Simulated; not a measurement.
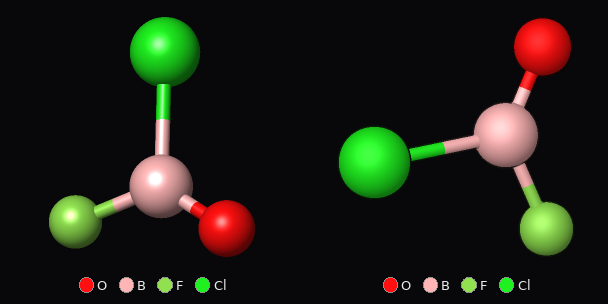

Both panels show the same species.

The species has charge −1 and is a spin singlet. Computed geometry: PBE0-D4/def2-TZVPD optimisation. No frequency run is at hand to confirm it as a minimum.

What does the picture show?

Formula BClOF⁻. The point group is Cs. All atoms lie on one plane. Coordination: 1 B trigonal planar.

Cost: the PBE0-D4/def2-TZVPD run behind this (4 atoms in its input) took 5.5 s of wall time on 2 threads of AMD EPYC 9R45. The host was shared, and the program was a development build.
